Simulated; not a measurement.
## Run report: GdBi, geometry relaxation (part 1 of 3)

The run: geometry relaxation of GdBi (slab, 2 atoms in the cell). Method and program: DFT PBE+U+D3(BJ), scalar-relativistic, plane waves, PAW, Ueff = 6 eV on Gd f, spin-polarised.

Figures and captions count atoms from 1; the log counts them from 0 in places.

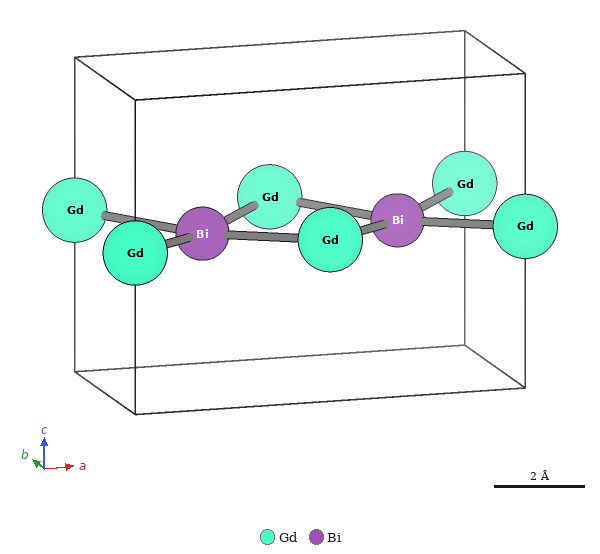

*The starting structure (ball-and-stick view of the 2 × 1 repeat of the cell, with the vacuum cut short, seen slightly off an axis).*

Near neighbours in the crystal (not all of them lie inside the picture): Gd has 4 Bi at 3.23 Å; Bi has 4 Gd at 3.23 Å.

The input
```yaml
crystal:
  lattice:
    - [4.5617, 0.0, 0.0]
    - [0.0, 4.5617, 0.0]
    - [0.0, 0.0, 28.0]
  atoms:
    - { symbol: Gd, position: [0.0, 0.0, 0.5035714286], spin: 7.83 }
    - { symbol: Bi, position: [0.5, 0.5, 0.4964285714], spin: -0.16 }
  periodic: [true, true, false]
basis:
  ecutwfc: 420
kpoints:
  mp_grid: { grid: [8, 8, 1] }
hamiltonian:
  xc: pbe
  dispersion: d3bj
  hubbard: { sites: [{ species: Gd, l: f, u_eff: 6.0 }] }
scf:
  occupations: { method: gaussian, width: 0.01 }
  lower_state_search: "off"
output:
  forces: true
  stress: true
  eigenvalues: true
  populations: true
  write_density: true
  write_potential: true
  elf: true
  volumetric_format: npy
magnetization:
  spin_polarized: true
relax:
  adjacent_minimum: "off"
  f_tol: 0.005
  max_steps: 80
  cell: { stress_2d_tol: 0.02 }
checkpoint:
  read: start.run
  write: ck
  compress: false
  write_wavefunctions: false
  write_every: 100000
```

Machine: 4 threads of Arm Neoverse V2, 24 GiB of memory available, shared host.

Run as:
```bash
dft run input.yaml --threads 4 --pin off --max-ram 10240MiB --backend cpu --events-out ev --progress --plain --runs-dir out
```

The program's output
```
Warning: checkpoint.read: spin seed differs: saved 54960c892702…, current 59c06372fe03…; the loaded state replaces the seed-built initial guess (but the starting_ns of a DFT+U solve that opens without the state's occupation matrices), so the run may converge into the producing seed's basin, or, where the symmetry group that follows from this deck's starting moments and starting_ns does not hold the saved magnetisation, lose that magnetisation at its first build. Where atoms have moved since the state was saved, this difference can also decide whether moments are moved with them. A self-consistent run of this deck without the state starts from its starting moments and, under a DFT+U term, its starting_ns
Gd: projections on atomic orbitals take those of the free atom [Kr 4d10] 4f7 5s2 5p6 5d1 6s2, of charge +0.00 (hamiltonian.pseudopotentials.projection_atoms); the dataset's partial waves leave at most 2.5e-4 of an orbital's norm unspanned inside its sphere
Bi: projections on atomic orbitals take those of the free atom [Xe 4f14] 5d10 6s2 6p3, of charge +0.00 (hamiltonian.pseudopotentials.projection_atoms); the dataset's partial waves leave at most 4.7e-5 of an orbital's norm unspanned inside its sphere
Engine: dft, aarch64-unknown-linux-gnu
Pseudopotentials: kind: paw
Pseudopotential: Gd, paw, valence charge 18, recommended cutoff 420 eV (normal), Gd.paw
Pseudopotential: Bi, paw, valence charge 15, recommended cutoff 420 eV (normal), Bi.paw
Functional definition: PBE
  parameter kappa = 0.804
  parameter beta = 0.06672455060314922
  exchange = pbe_x(kappa = kappa, mu = beta*pi^2/3)
  correlation = pbe_c(beta = beta)
Crystal: 2 atoms, lattice volume = 582.655 Å³
Basis set: ecut = 420 eV, 11413 PW (Γ), exchange–correlation on 64×64×384 points (8 copies of the dense FFT grid, shifted against one another)
Bands: 25, of which v1, the nominal top of the filled ones, is band 17 counted from 1 (16 counted from 0)
Symmetry: 8 space group operations
Space group: P4mm (ITA 99), of the structure as read, at distance tolerance 8.4e-5 Å
Magnetic group: BNS 99.163 (UNI 823), of the structure as read, at distance tolerance 8.4e-5 Å
k-points: 15 of 64
Non-local potential: Gd, projectors of the file, l = 0: 3, l = 1: 2, l = 2: 2, l = 3: 3
Non-local potential: Bi, projectors of the file, l = 0: 2, l = 1: 2, l = 2: 2, l = 3: 2
PAW form: soft (Blöchl's): semilocal exchange-correlation on the pseudo side does not see the compensation charge
PAW one-centre angular grid: Gd, 590 points (default); XC on 64 Gauss nodes
PAW one-centre angular grid: Bi, 590 points (default); XC on 64 Gauss nodes
Initial density: read from a saved state, or passed on in memory by an earlier SCF of this step, an earlier step, the calling program or the single point that the run made first
Stability of the state it starts from, as read at its close in the collinear treatment: not read negative (Ritz values of 1 − χ₀K, real part plus size of imaginary part, from 0.68 to 0.78, by its mixing steps under the symmetry group of the SCF that read it); its run was given moments
Starting moments: Σ|m| = 7.99 μB on 2 of 2 sites; this step starts from the density that it was given
Initial wavefunctions: pseudopotential atomic-orbital guess
Functional: x = pbe(κ = 0.804, μ = 0.2195149727645171), c = pbe(β = 0.06672455060314922)
iter 1 solved again at ethr=5.10e-6 eV; its pass at ethr=3.10e-3 eV (dr2=1.68e-3 eV) is discarded
SCF iter   1: F=—  HF=-21729.068589 eV  |F-HF|=—  |Δ(HF+E_count)|=         —  Δρ=2.76e-4 (↑2.76e-4 ↓2.63e-4)  dr2=1.58e-3  dr2_m=2.00e-4  M=7.000 μB ∫|m|=7.425 μB  β_m=0.30  ethr=5.10e-6  ⟨swp⟩=5.1  Hψ=8085  notcnv=0
preconditioner: auto → Resta (q_TF=auto, 1.691 Å⁻¹)  ε∞=1.5  [insulator: Δε(μ)=0.091 eV  Ē_g=8.211 eV  σ=0.010 eV  W_gap=0.50  n_scr=50 (ndim 8)  ℏωp=6.0 eV  f_vac=0.804  D(μ)=3.53/eV (n_scr^D=8)  ε∞_Penn≈1.5  vacuum switching on, ρ_ref=4.9e-3 e/Å³]
spin=Collinear: Resta preconditioning applied to the charge; magnetization (m = ρ↑ − ρ↓) channel mixes plain (no charge-response kernel on spin).
SCF iter   2: F=—  HF=-21729.068630 eV  |F-HF|=—  |Δ(HF+E_count)|=   4.04e-5  Δρ=1.95e-4 (↑1.95e-4 ↓1.86e-4)  dr2=6.49e-4  dr2_m=1.15e-4  M=7.000 μB ∫|m|=7.422 μB  β_m=0.58  ethr=4.80e-6  ⟨swp⟩=2.4  Hψ=986  notcnv=0
SCF iter   3: F=—  HF=-21729.068982 eV  |F-HF|=—  |Δ(HF+E_count)|=   3.52e-4  Δρ=7.79e-5 (↑7.79e-5 ↓5.61e-5)  dr2=7.31e-5  dr2_m=1.60e-5  M=7.000 μB ∫|m|=7.408 μB  β_m=0.70  ethr=1.97e-6  ⟨swp⟩=2.9  Hψ=1670  notcnv=0
SCF iter   4: F=—  HF=-21729.069167 eV  |F-HF|=—  |Δ(HF+E_count)|=   1.85e-4  Δρ=4.96e-5 (↑4.96e-5 ↓3.36e-5)  dr2=1.25e-4  dr2_m=5.38e-6  M=7.000 μB ∫|m|=7.403 μB  β_m=0.60  ethr=2.21e-7  ⟨swp⟩=3.1  Hψ=1839  notcnv=0
SCF iter   5: F=—  HF=-21729.069169 eV  |F-HF|=—  |Δ(HF+E_count)|=   1.26e-6  Δρ=2.21e-5 (↑1.44e-5 ↓2.21e-5)  dr2=1.07e-5  dr2_m=9.84e-7  M=7.000 μB ∫|m|=7.401 μB  β_m=0.67  ethr=2.21e-7  ⟨swp⟩=3.4  Hψ=1601  notcnv=0
SCF iter   6: F=—  HF=-21729.069173 eV  |F-HF|=—  |Δ(HF+E_count)|=   3.98e-6  Δρ=3.19e-5 (↑3.19e-5 ↓9.29e-6)  dr2=1.33e-5  dr2_m=1.81e-6  M=7.000 μB ∫|m|=7.397 μB  β_m=0.75  ethr=3.26e-8  ⟨swp⟩=3.2  Hψ=1639  notcnv=0
SCF iter   7: F=—  HF=-21729.069177 eV  |F-HF|=—  |Δ(HF+E_count)|=   4.93e-6  Δρ=1.83e-5 (↑1.83e-5 ↓6.57e-6)  dr2=5.07e-6  dr2_m=5.80e-7  M=7.000 μB ∫|m|=7.395 μB  β_m=0.85  ethr=3.26e-8  ⟨swp⟩=2.4  Hψ=1050  notcnv=0
SCF iter   8: F=—  HF=-21729.069180 eV  |F-HF|=—  |Δ(HF+E_count)|=   2.08e-6  Δρ=8.03e-6 (↑8.03e-6 ↓1.87e-6)  dr2=9.75e-7  dr2_m=1.07e-7  M=7.000 μB ∫|m|=7.392 μB  β_m=0.81  ethr=1.54e-8  ⟨swp⟩=3.0  Hψ=1258  notcnv=0
SCF iter   9: F=-21729.069180 eV  HF=-21729.069180 eV  |F-HF|=5.63e-8  |Δ(HF+E_count)|=   3.06e-7  Δρ=1.51e-6 (↑1.51e-6 ↓7.05e-7)  dr2=7.17e-8  dr2_m=2.62e-9  M=7.000 μB ∫|m|=7.391 μB  ethr=3.03e-10  ⟨swp⟩=16.0  Hψ=8465  notcnv=0
SCF 1 converged in 9 iterations: F = -21729.069180 eV  dr2 = 7.17e-8
  greatest PAW one-centre occupation: 0.998 electrons in one spin orbital (limit 2), on the Gd atom at site 0 (counted from 0), in its partial waves of l = 0
relax step   1: F+E_penalty+E_count = -21729.06917979 eV  Δ(F+E_penalty+E_count) = +0.000e0 eV  max|allowed force component| = 2.024e-1 eV/Å  Δτ_max = 0.0000 Å  P = -2.932 N/m  Ω = 582.655 Å³  fix = [c, alpha, beta]  reactions: c -0.000 N/m  (9 SCF iters, dr2 threshold 1.00e-7 eV, accepted)
Crystal: 2 atoms, lattice volume = 543.545 Å³
Basis set: ecut = 420 eV, 10725 PW (Γ), exchange–correlation on 64×64×384 points (8 copies of the dense FFT grid, shifted against one another)
Initial density: handed on by an earlier stage of this run
Initial wavefunctions: those handed on with the density
iter 1 solved again at ethr=2.08e-4 eV; its pass at ethr=3.10e-3 eV (dr2=6.87e-2 eV) is discarded
SCF iter   1: F=—  HF=-21728.701520 eV  |F-HF|=—  |Δ(HF+E_count)|=         —  Δρ=1.94e-2 (↑1.57e-2 ↓1.94e-2)  dr2=6.93e-2  dr2_m=1.53e0  M=7.000 μB ∫|m|=7.377 μB  β_m=0.30  ethr=2.08e-4  ⟨swp⟩=2.5  Hψ=6964  notcnv=0
preconditioner: auto → Resta (q_TF=auto, 1.710 Å⁻¹)  ε∞=1.5  [insulator: Δε(μ)=0.032 eV  Ē_g=8.400 eV  σ=0.010 eV  W_gap=0.75  n_scr=50 (ndim 8)  ℏωp=6.2 eV  f_vac=0.805  D(μ)=2.81/eV (n_scr^D=8)  ε∞_Penn≈1.5  vacuum switching on, ρ_ref=5.1e-3 e/Å³]
spin=Collinear: Resta preconditioning applied to the charge; magnetization (m = ρ↑ − ρ↓) channel mixes plain (no charge-response kernel on spin).
SCF iter   2: F=—  HF=-21728.961648 eV  |F-HF|=—  |Δ(HF+E_count)|=   2.60e-1  Δρ=1.39e-2 (↑1.17e-2 ↓1.39e-2)  dr2=1.96e-2  dr2_m=8.11e-1  M=7.000 μB ∫|m|=7.369 μB  β_m=0.65  ethr=2.08e-4  ⟨swp⟩=3.9  Hψ=1847  notcnv=0  defer=1
SCF iter   3: F=—  HF=-21729.316907 eV  |F-HF|=—  |Δ(HF+E_count)|=   3.55e-1  Δρ=1.22e-3 (↑1.17e-3 ↓1.22e-3)  dr2=2.99e-1  dr2_m=1.45e-3  M=7.017 μB ∫|m|=7.341 μB  β_m=0.49  ethr=5.94e-5  ⟨swp⟩=6.9  Hψ=2758  notcnv=0  defer=1
SCF iter   4: F=—  HF=-21729.267302 eV  |F-HF|=—  |Δ(HF+E_count)|=   4.96e-2  Δρ=3.03e-4 (↑3.03e-4 ↓2.14e-4)  dr2=1.00e-3  dr2_m=2.10e-4  M=7.025 μB ∫|m|=7.342 μB  β_m=0.60  ethr=5.94e-5  ⟨swp⟩=6.3  Hψ=2613  notcnv=0  defer=12
SCF iter   5: F=—  HF=-21729.266982 eV  |F-HF|=—  |Δ(HF+E_count)|=   3.20e-4  Δρ=1.21e-4 (↑1.21e-4 ↓8.06e-5)  dr2=1.29e-4  dr2_m=2.23e-5  M=7.022 μB ∫|m|=7.338 μB  β_m=0.61  ethr=3.04e-6  ⟨swp⟩=4.2  Hψ=2118  notcnv=0  defer=17
SCF iter   6: F=—  HF=-21729.267059 eV  |F-HF|=—  |Δ(HF+E_count)|=   7.64e-5  Δρ=3.99e-5 (↑3.99e-5 ↓2.20e-5)  dr2=2.76e-5  dr2_m=2.69e-6  M=7.022 μB ∫|m|=7.335 μB  β_m=0.54  ethr=3.90e-7  ⟨swp⟩=3.4  Hψ=1762  notcnv=0  defer=17
SCF iter   7: F=—  HF=-21729.267053 eV  |F-HF|=—  |Δ(HF+E_count)|=   5.83e-6  Δρ=1.80e-5 (↑1.28e-5 ↓1.80e-5)  dr2=2.64e-6  dr2_m=9.83e-7  M=7.025 μB ∫|m|=7.335 μB  β_m=0.49  ethr=8.37e-8  ⟨swp⟩=3.3  Hψ=1668  notcnv=0  defer=17
SCF iter   8: F=—  HF=-21729.267054 eV  |F-HF|=—  |Δ(HF+E_count)|=   9.73e-7  Δρ=8.72e-6 (↑8.72e-6 ↓8.60e-6)  dr2=1.28e-7  dr2_m=3.43e-7  M=7.025 μB ∫|m|=7.334 μB  β_m=0.75  ethr=6.06e-10  ⟨swp⟩=21.7  Hψ=9488  notcnv=0
SCF iter   9: F=—  HF=-21729.267055 eV  |F-HF|=—  |Δ(HF+E_count)|=   1.28e-6  Δρ=5.18e-6 (↑3.29e-6 ↓5.18e-6)  dr2=3.13e-7  dr2_m=6.72e-8  M=7.026 μB ∫|m|=7.334 μB  β_m=0.85  ethr=3.87e-10  ⟨swp⟩=16.6  Hψ=6844  notcnv=0
SCF iter  10: F=-21729.267055 eV  HF=-21729.267055 eV  |F-HF|=1.03e-8  |Δ(HF+E_count)|=   1.06e-7  Δρ=1.36e-6 (↑1.12e-6 ↓1.36e-6)  dr2=3.00e-8  dr2_m=4.65e-9  M=7.026 μB ∫|m|=7.334 μB  ethr=3.87e-10  ⟨swp⟩=12.0  Hψ=6467  notcnv=0
SCF 2 converged in 10 iterations: F = -21729.267055 eV  dr2 = 3.00e-8
relax step   2: F+E_penalty+E_count = -21729.26705528 eV  Δ(F+E_penalty+E_count) = -1.979e-1 eV  max|allowed force component| = 1.667e-3 eV/Å  Δτ_max = 0.0988 Å  P = -1.032 N/m  Ω = 543.545 Å³  energy of the carried Pulay correction = +8.601e-4 eV  fix = [c, alpha, beta]  reactions: c -0.000 N/m  (10 SCF iters, dr2 threshold 2.00e-7 eV, accepted)
Crystal: 2 atoms, lattice volume = 523.743 Å³
Basis set: ecut = 420 eV, 10221 PW (Γ), exchange–correlation on 64×64×384 points (8 copies of the dense FFT grid, shifted against one another)
iter 1 solved again at ethr=2.51e-5 eV; its pass at ethr=3.10e-3 eV (dr2=8.27e-3 eV) is discarded
SCF iter   1: F=—  HF=-21729.280938 eV  |F-HF|=—  |Δ(HF+E_count)|=         —  Δρ=2.12e-3 (↑1.52e-3 ↓2.12e-3)  dr2=9.12e-3  dr2_m=1.53e-2  M=7.031 μB ∫|m|=7.318 μB  β_m=0.30  ethr=2.51e-5  ⟨swp⟩=3.4  Hψ=6278  notcnv=0
preconditioner: auto → Resta (q_TF=auto, 1.721 Å⁻¹)  ε∞=1.6  [insulator: Δε(μ)=0.031 eV  Ē_g=8.457 eV  σ=0.010 eV  W_gap=0.50  n_scr=50 (ndim 8)  ℏωp=6.3 eV  f_vac=0.806  D(μ)=3.53/eV (n_scr^D=8)  ε∞_Penn≈1.6  vacuum switching on, ρ_ref=5.2e-3 e/Å³]
spin=Collinear: Resta preconditioning applied to the charge; magnetization (m = ρ↑ − ρ↓) channel mixes plain (no charge-response kernel on spin).
SCF iter   2: F=—  HF=-21729.282293 eV  |F-HF|=—  |Δ(HF+E_count)|=   1.36e-3  Δρ=1.50e-3 (↑1.17e-3 ↓1.50e-3)  dr2=3.41e-3  dr2_m=8.36e-3  M=7.031 μB ∫|m|=7.312 μB  β_m=0.63  ethr=2.51e-5  ⟨swp⟩=2.5  Hψ=1346  notcnv=0
preconditioner: auto → none  [metal: Δε(μ)=0.021 eV  Ē_g=8.456 eV  σ=0.010 eV  W_gap=0.50  n_scr=50 (ndim 8)  ℏωp=6.3 eV  f_vac=0.806  D(μ)=3.56/eV (n_scr^D=8)]
SCF iter   3: F=—  HF=-21729.285670 eV  |F-HF|=—  |Δ(HF+E_count)|=   3.38e-3  Δρ=2.10e-4 (↑1.11e-4 ↓2.10e-4)  dr2=1.82e-4  dr2_m=1.13e-4  M=7.031 μB ∫|m|=7.297 μB  β_m=0.59  ethr=1.03e-5  ⟨swp⟩=4.3  Hψ=2063  notcnv=0  defer=4
SCF iter   4: F=—  HF=-21729.285841 eV  |F-HF|=—  |Δ(HF+E_count)|=   1.71e-4  Δρ=7.98e-5 (↑7.98e-5 ↓6.26e-5)  dr2=2.72e-4  dr2_m=1.74e-5  M=7.031 μB ∫|m|=7.295 μB  β_m=0.52  ethr=5.52e-7  ⟨swp⟩=4.4  Hψ=2232  notcnv=0  defer=2
SCF iter   5: F=—  HF=-21729.285831 eV  |F-HF|=—  |Δ(HF+E_count)|=   1.03e-5  Δρ=4.55e-5 (↑4.55e-5 ↓3.67e-5)  dr2=1.17e-4  dr2_m=5.44e-6  M=7.031 μB ∫|m|=7.293 μB  β_m=0.44  ethr=5.52e-7  ⟨swp⟩=3.4  Hψ=1715  notcnv=0  defer=4
SCF iter   6: F=—  HF=-21729.285822 eV  |F-HF|=—  |Δ(HF+E_count)|=   9.01e-6  Δρ=2.44e-5 (↑2.44e-5 ↓1.76e-5)  dr2=1.30e-5  dr2_m=1.69e-6  M=7.031 μB ∫|m|=7.292 μB  β_m=0.50  ethr=3.55e-7  ⟨swp⟩=2.8  Hψ=1150  notcnv=0  defer=4
SCF iter   7: F=—  HF=-21729.285823 eV  |F-HF|=—  |Δ(HF+E_count)|=   1.49e-6  Δρ=9.40e-6 (↑9.40e-6 ↓9.40e-6)  dr2=1.11e-6  dr2_m=3.74e-7  M=7.031 μB ∫|m|=7.291 μB  β_m=0.52  ethr=3.95e-8  ⟨swp⟩=3.3  Hψ=1373  notcnv=0  defer=4
SCF iter   8: F=-21729.285824 eV  HF=-21729.285824 eV  |F-HF|=1.81e-7  |Δ(HF+E_count)|=   9.91e-7  Δρ=4.07e-6 (↑4.07e-6 ↓3.69e-6)  dr2=2.22e-8  dr2_m=7.07e-8  M=7.031 μB ∫|m|=7.291 μB  ethr=6.06e-10  ⟨swp⟩=18.5  Hψ=9196  notcnv=0
SCF 3 converged in 8 iterations: F = -21729.285824 eV  dr2 = 2.22e-8
relax step   3: F+E_penalty+E_count = -21729.28582434 eV  Δ(F+E_penalty+E_count) = -1.877e-2 eV  max|allowed force component| = 2.258e-3 eV/Å  Δτ_max = 0.0013 Å  P = +0.260 N/m  Ω = 523.743 Å³  energy of the carried Pulay correction = +1.319e-3 eV  fix = [c, alpha, beta]  reactions: c +0.000 N/m  (8 SCF iters, dr2 threshold 2.00e-7 eV, accepted)
Crystal: 2 atoms, lattice volume = 527.366 Å³
Basis set: ecut = 420 eV, 10277 PW (Γ), exchange–correlation on 64×64×384 points (8 copies of the dense FFT grid, shifted against one another)
iter 1 solved again at ethr=8.72e-7 eV; its pass at ethr=3.10e-3 eV (dr2=2.88e-4 eV) is discarded
SCF iter   1: F=—  HF=-21729.286284 eV  |F-HF|=—  |Δ(HF+E_count)|=         —  Δρ=5.32e-4 (↑4.10e-4 ↓5.32e-4)  dr2=3.49e-4  dr2_m=1.05e-3  M=7.032 μB ∫|m|=7.291 μB  β_m=0.30  ethr=8.72e-7  ⟨swp⟩=4.2  Hψ=6035  notcnv=0
preconditioner: auto → Resta (q_TF=auto, 1.719 Å⁻¹)  ε∞=1.5  [insulator: Δε(μ)=0.015 eV  Ē_g=8.450 eV  σ=0.010 eV  W_gap=0.56  n_scr=50 (ndim 8)  ℏωp=6.3 eV  f_vac=0.808  D(μ)=4.42/eV (n_scr^D=10)  ε∞_Penn≈1.5  vacuum switching on, ρ_ref=5.2e-3 e/Å³]
spin=Collinear: Resta preconditioning applied to the charge; magnetization (m = ρ↑ − ρ↓) channel mixes plain (no charge-response kernel on spin).
SCF iter   2: F=—  HF=-21729.286415 eV  |F-HF|=—  |Δ(HF+E_count)|=   1.32e-4  Δρ=3.79e-4 (↑3.08e-4 ↓3.79e-4)  dr2=1.24e-4  dr2_m=5.62e-4  M=7.032 μB ∫|m|=7.291 μB  β_m=0.64  ethr=8.72e-7  ⟨swp⟩=2.4  Hψ=1188  notcnv=0
SCF iter   3: F=—  HF=-21729.286752 eV  |F-HF|=—  |Δ(HF+E_count)|=   3.37e-4  Δρ=3.74e-5 (↑3.16e-5 ↓3.74e-5)  dr2=7.62e-5  dr2_m=4.29e-6  M=7.031 μB ∫|m|=7.292 μB  β_m=0.57  ethr=3.75e-7  ⟨swp⟩=3.0  Hψ=1607  notcnv=0  defer=1
SCF iter   4: F=—  HF=-21729.286744 eV  |F-HF|=—  |Δ(HF+E_count)|=   8.46e-6  Δρ=1.89e-5 (↑1.89e-5 ↓1.43e-5)  dr2=1.46e-5  dr2_m=1.02e-6  M=7.031 μB ∫|m|=7.293 μB  β_m=0.54  ethr=2.31e-7  ⟨swp⟩=3.3  Hψ=1531  notcnv=0  defer=1
SCF iter   5: F=—  HF=-21729.286742 eV  |F-HF|=—  |Δ(HF+E_count)|=   1.48e-6  Δρ=7.89e-6 (↑7.89e-6 ↓4.34e-6)  dr2=5.07e-7  dr2_m=1.48e-7  M=7.031 μB ∫|m|=7.293 μB  β_m=0.59  ethr=4.41e-8  ⟨swp⟩=3.1  Hψ=1218  notcnv=0  defer=1
SCF iter   6: F=-21729.286742 eV  HF=-21729.286742 eV  |F-HF|=1.13e-8  |Δ(HF+E_count)|=   1.29e-7  Δρ=2.13e-6 (↑2.13e-6 ↓1.64e-6)  dr2=2.36e-8  dr2_m=1.51e-8  M=7.031 μB ∫|m|=7.293 μB  ethr=4.91e-10  ⟨swp⟩=19.9  Hψ=7792  notcnv=0
SCF 4 converged in 6 iterations: F = -21729.286742 eV  dr2 = 2.36e-8
relax step   4: F+E_penalty+E_count = -21729.28674232 eV  Δ(F+E_penalty+E_count) = -9.180e-4 eV  max|allowed force component| = 5.892e-4 eV/Å  Δτ_max = 0.0018 Å  P = -0.011 N/m  Ω = 527.366 Å³  energy of the carried Pulay correction = +1.234e-3 eV  fix = [c, alpha, beta]  reactions: c -0.000 N/m  (6 SCF iters, dr2 threshold 1.62e-7 eV, accepted)
Basis set: ecut = 420 eV, 10277 PW (Γ), exchange–correlation on 60×60×384 points (8 copies of the dense FFT grid, shifted against one another)
Initial wavefunctions: pseudopotential atomic-orbital guess (no wavefunctions were taken with the density)
iter 1 solved again at ethr=2.36e-7 eV; its pass at ethr=3.10e-3 eV (dr2=7.78e-5 eV) is discarded
```

Timing: the PBE+U+D3(BJ) cell relaxation behind this (2 atoms in its input) took 84 s of wall time on 4 threads of Arm Neoverse V2. The machine was shared, and the program was a development build.
